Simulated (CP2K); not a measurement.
**AlSi2H5O (SMILES [SiH3][Al]1[O][SiH2]1): levels of theory compared**

We compute a comparison of 4 runs (AM1, PM3, PM6, GFN1-xTB) of AlSi2H5O. 

Program for the calculation: CP2K 2026.2.

3 further runs of the same task are left out: 3 set aside as unsound or not needed. Runs told in other sessions of the task aren't counted.

**1. The molecule**

AlSi2H5O has 9 atoms, charge 0, and is taken as a singlet. As SMILES, `[SiH3][Al]1[O][SiH2]1`. The Si4–H8 distance was set to 3.277 Å, away from the relaxed value. At this shape a bond of the SMILES string is far longer than usual.

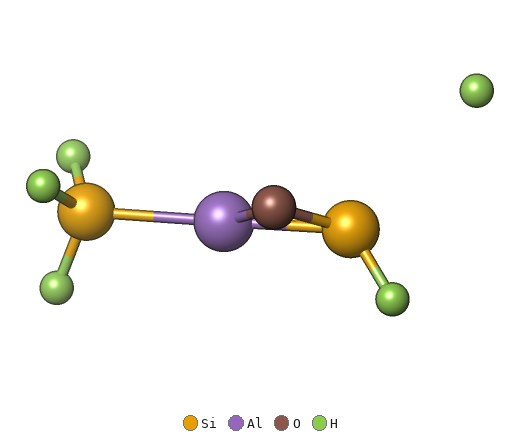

Viewed from a chosen angle; silicon amber, aluminium purple, oxygen brown, hydrogen green.

**2. The energy at AM1 (run 1)**

job.inp

```
&GLOBAL
 PROJECT_NAME job
 RUN_TYPE ENERGY
 PRINT_LEVEL MEDIUM
&END GLOBAL

&FORCE_EVAL
 METHOD Quickstep
 &DFT
  CHARGE 0
  MULTIPLICITY 1
  &QS
   METHOD AM1
   EPS_DEFAULT 1.0E-10
   &SE
    &COULOMB
     CUTOFF [angstrom] 50
     RC_RANGE [angstrom] 0
    &END COULOMB
    &EXCHANGE
     CUTOFF [angstrom] 50
     RC_RANGE [angstrom] 0
    &END EXCHANGE
   &END SE
  &END QS
  &POISSON
   PERIODIC NONE
   POISSON_SOLVER ANALYTIC
  &END POISSON
  &SCF
   SCF_GUESS ATOMIC
   EPS_SCF 1.0E-06
   MAX_SCF 50
   &OT ON
    MINIMIZER DIIS
    PRECONDITIONER FULL_SINGLE_INVERSE
   &END OT
   &OUTER_SCF
    EPS_SCF 1.0E-06
    MAX_SCF 5
   &END OUTER_SCF
  &END SCF
  &PRINT
   &MOMENTS
    PERIODIC F
    REFERENCE COM
    MAX_MOMENT 1
   &END MOMENTS
   &MO_CUBES
    NLUMO 5
    NHOMO -1
    WRITE_CUBE F
   &END MO_CUBES
   &HIRSHFELD OFF
   &END HIRSHFELD
  &END PRINT
 &END DFT
 &SUBSYS
  &CELL
   ABC [angstrom] 15.2 20 17.2
   PERIODIC NONE
  &END CELL
  &COORD
   Si     7.132650    12.807659     6.919300
   Al     7.660650    10.941659     8.416800
   O      9.178250    10.125259     8.688300
   Si     8.264150     9.212859     9.774900
   H      6.021750    12.417259     6.009100
   H      6.685450    13.976959     7.724700
   H      8.312050    13.203359     6.103800
   H      8.098488     6.023041     9.040311
   H      8.714550     9.320559    11.190900
  &END COORD
 &END SUBSYS
&END FORCE_EVAL
```

Launch:

```bash
$ OMP_NUM_THREADS=1 cp2k.psmp job.inp > job.out
```

Log:

```text
CP2K| version string:                                       CP2K version 2026.2
[...]
 GLOBAL| Method name                                                        CP2K
[...]
 GLOBAL| Run type                                                         ENERGY
[...]
 GENERATE| WARNING:: No connections detected for Hydrogen - Atom Nr:         8 !
 GENERATE|  Preliminary Number of Bonds generated:                             0
 GENERATE|  Achieved consistency in connectivity generation.
[...]
                             - Atoms:                                          9
[...]
                             - Spherical basis functions:                     21
[...]
 Number of electrons:                                                         22
[...]
     1 OT DIIS     0.80E-01    0.0     0.30296941       -19.8732511819 -1.99E+01
[...]
     6 OT DIIS     0.80E-01    0.0     0.00000062       -22.0290345246 -7.57E-11
  *** SCF run converged in     6 steps ***
  Core-core repulsion energy [eV]:                            932.93502513229987
  Core Hamiltonian energy [eV]:                              -933.56217249620647
  Two-electron integral energy [eV]:                        -1197.62673414648998
  Electronic energy [eV]:                                   -1532.37553956945135
  Total energy [eV]:                                         -599.44051443715171
  Atomic reference energy [eV]:                               604.23294052522954
  Heat of formation [kcal/mol]:                               110.51597979112114
[...]
 SE_DIPOLE| Moment [Debye]          0.94036017      -0.26844179      -0.08516190
 SE_DIPOLE| Derivative [a.u.]       0.00000000       0.00000000       0.00000000
[...]
 ENERGY| Total FORCE_EVAL ( QS ) energy [hartree]            -22.029034524560675
[...]
```

Wall time 1.2 s (1 thread of Intel Xeon 6975P-C (Granite Rapids), shared host); peak memory 0.19 GiB.

**3. The energy at PM3 (run 2)**

run.inp

```
&GLOBAL
  PROJECT_NAME run
  RUN_TYPE ENERGY
  PRINT_LEVEL MEDIUM
&END GLOBAL
&FORCE_EVAL
  METHOD QS
  &DFT
    CHARGE 0
    MULTIPLICITY 1
    &QS
      METHOD PM3
      EPS_DEFAULT 1.0E-10
      &SE
        &COULOMB
          CUTOFF [angstrom] 50
          RC_RANGE [angstrom] 0
        &END COULOMB
        &EXCHANGE
          CUTOFF [angstrom] 50
          RC_RANGE [angstrom] 0
        &END EXCHANGE
      &END SE
    &END QS
    &POISSON
      PERIODIC NONE
      POISSON_SOLVER ANALYTIC
    &END POISSON
    &SCF
      SCF_GUESS ATOMIC
      EPS_SCF 1.0E-06
      MAX_SCF 150
      ADDED_MOS 4
      &DIAGONALIZATION
        ALGORITHM STANDARD
      &END DIAGONALIZATION
      &MIXING
        METHOD DIRECT_P_MIXING
        ALPHA 0.4
      &END MIXING
    &END SCF
    &PRINT
      &MOMENTS
        PERIODIC F
        REFERENCE COM
        MAX_MOMENT 1
      &END MOMENTS
      &MO ON
        ENERGIES T
        OCCUPATION_NUMBERS T
        NDIGITS 6
        &EACH
          QS_SCF 0
        &END EACH
        ADD_LAST NUMERIC
      &END MO
      &HIRSHFELD OFF
      &END HIRSHFELD
    &END PRINT
  &END DFT
  &SUBSYS
    &CELL
      ABC [angstrom] 19.2 24 21.2
      PERIODIC NONE
    &END CELL
    &COORD
      Si    -0.562538     3.457018    -0.934011
      Al    -0.034538     1.591018     0.563489
      O      1.483062     0.774618     0.834989
      Si     0.568962    -0.137782     1.921589
      H     -1.673438     3.066618    -1.844211
      H     -1.009738     4.626318    -0.128611
      H      0.616862     3.852718    -1.749511
      H      0.403300    -3.327600     1.187000
      H      1.019362    -0.030082     3.337589
    &END COORD
    &TOPOLOGY
      &CENTER_COORDINATES
      &END CENTER_COORDINATES
    &END TOPOLOGY
  &END SUBSYS
&END FORCE_EVAL
```

Launch:

```bash
$ OMP_NUM_THREADS=1 cp2k.psmp run.inp > run.out
```

Log:

```text
CP2K| version string:                                       CP2K version 2026.2
[...]
 GLOBAL| Method name                                                        CP2K
[...]
 GLOBAL| Run type                                                         ENERGY
[...]
 GENERATE| WARNING:: No connections detected for Hydrogen - Atom Nr:         8 !
 GENERATE|  Preliminary Number of Bonds generated:                             0
 GENERATE|  Achieved consistency in connectivity generation.
[...]
                             - Atoms:                                          9
[...]
                             - Spherical basis functions:                     21
[...]
 Number of electrons:                                                         22
[...]
     1 P_Mix/Diag. 0.40E+00    0.0     0.80187322       -16.8484317809 -1.68E+01
[...]
    33 DIIS/Diag.  0.12E-06    0.0     0.00000036       -20.5474800601 -9.17E-13
  *** SCF run converged in    33 steps ***
  Core-core repulsion energy [eV]:                            829.64598228060015
  Core Hamiltonian energy [eV]:                              -855.18876153601423
  Two-electron integral energy [eV]:                        -1067.16517588845068
  Electronic energy [eV]:                                   -1388.77134948023945
  Total energy [eV]:                                         -559.12536719963930
  Atomic reference energy [eV]:                               563.87698902522936
  Heat of formation [kcal/mol]:                               109.57501106972242
[...]
 SE_DIPOLE| Moment [Debye]          0.93675209       0.64922712      -1.75898834
 SE_DIPOLE| Derivative [a.u.]       0.00000000       0.00000000       0.00000000
 ENERGY| Total FORCE_EVAL ( QS ) energy [hartree]            -20.547480060075078
[...]
```

Run time: 0.88 s. Hardware: 1 thread of Intel Xeon 6975P-C (Granite Rapids), shared host; peak memory 0.19 GiB.

Run 3 isn't shown in full; the table further down has it.

**4. A single-point energy at GFN1-xTB (run 4)**

gas.inp

```
&GLOBAL
 PROJECT_NAME gas
 RUN_TYPE ENERGY
 PRINT_LEVEL MEDIUM
&END GLOBAL

&FORCE_EVAL
 METHOD QS
 &DFT
  &QS
   METHOD XTB
   EPS_DEFAULT 1.0E-10
   &XTB
    GFN_TYPE TBLITE
    &TBLITE
     METHOD GFN1
    &END TBLITE
    CHECK_ATOMIC_CHARGES F
   &END XTB
  &END QS
  &POISSON
   PERIODIC NONE
   POISSON_SOLVER ANALYTIC
  &END POISSON
  &SCF
   SCF_GUESS ATOMIC
   EPS_SCF 1.0E-07
   MAX_SCF 150
   ADDED_MOS 2
   &DIAGONALIZATION
    ALGORITHM STANDARD
   &END DIAGONALIZATION
   &MIXING
    METHOD DIRECT_P_MIXING
    ALPHA 0.4
   &END MIXING
   &SMEAR ON
    METHOD FERMI_DIRAC
    ELECTRONIC_TEMPERATURE [K] 300
   &END SMEAR
  &END SCF
  &PRINT
   &MOMENTS
    PERIODIC F
    REFERENCE COM
    MAX_MOMENT 1
   &END MOMENTS
   &MO ON
    ENERGIES T
    OCCUPATION_NUMBERS T
    NDIGITS 6
    &EACH
     QS_SCF 0
    &END EACH
    ADD_LAST NUMERIC
   &END MO
   &HIRSHFELD OFF
   &END HIRSHFELD
  &END PRINT
 &END DFT
 &SUBSYS
  &CELL
   ABC 13.2 18 15.2
   PERIODIC NONE
  &END CELL
  &COORD
   SCALED T
   Si   0.46459470   0.65598106   0.38942763
   Al   0.50459470   0.55231439   0.48794737
   O    0.61956439   0.50695883   0.50580921
   Si   0.55031439   0.45626994   0.57729605
   H    0.38043561   0.63429217   0.32954605
   H    0.43071591   0.72094217   0.44241447
   H    0.55394318   0.67796439   0.33577632
   H    0.53776424   0.27905783   0.52896783
   H    0.58443561   0.46225328   0.67045395
  &END COORD
 &END SUBSYS
&END FORCE_EVAL
```

Launch:

```bash
$ OMP_NUM_THREADS=1 cp2k.psmp -i gas.inp > gas.out 2>&1
```

Log:

```text
CP2K| version string:                                       CP2K version 2026.2
[...]
 GLOBAL| Method name                                                        CP2K
[...]
 GLOBAL| Run type                                                         ENERGY
[...]
 GENERATE| WARNING:: No connections detected for Hydrogen - Atom Nr:         8 !
 GENERATE|  Preliminary Number of Bonds generated:                             0
 GENERATE|  Achieved consistency in connectivity generation.
[...]
                             - Atoms:                                          9
[...]
                             - Spherical basis functions:                     41
[...]
 Number of electrons:                                                         22
[...]
  *** SCF run converged in    36 steps ***
[...]
  Fermi energy:                                                -0.37700184000366
[...]
 TB_DIPOLE| Moment [Debye]         -1.57007471      -2.14802991       4.28798843
 TB_DIPOLE| Derivative [a.u.]       0.00000000       0.00000000       0.00000000
[...]
 ENERGY| Total FORCE_EVAL ( QS ) energy [hartree]            -12.246166540498050
[...]
```

Wall time 0.99 s (1 thread of Intel Xeon 6975P-C (Granite Rapids), shared host); peak memory 0.19 GiB.

**5. All runs side by side**

```
run     level  iteration cap  solver  energy (Eh)  dipole moment (D)  heat of formation (kcal/mol)  wall time
  1       AM1             50      OT   -22.029035               0.98                         110.5      1.2 s
  2       PM3            150    DIAG   -20.547480               2.10                         109.6     0.88 s
  3       PM6             40      OT   -20.372319               2.22                          15.0      1.2 s
  4  GFN1-xTB            150    DIAG   -12.246167               5.05                             –     0.99 s
```

**6. What came out**

```
                                        quantity         value
                             run 4: total energy  -12.24617 Eh
run 4: dipole moment (from atomic charges alone)        5.05 D
                              run 4: HOMO energy     -10.77 eV
                              run 4: LUMO energy      -9.75 eV
                            run 4: HOMO–LUMO gap       1.02 eV
                        run 4: dispersion energy  -7.45 kJ/mol
```

**Reading.** The dipole moment (its size) runs from 0.98 D (AM1) to 5.05 D (GFN1-xTB). Some of these are taken from atomic charges alone. In all runs a closed-shell determinant meets a far-stretched bond; if it breaks into open shells, such a determinant describes it badly, and no broken-symmetry solution was shown. Force-field and semi-empirical energies have zeros of their own, so their totals don't compare. All runs together took 4.3 s, the longest 1.2 s.
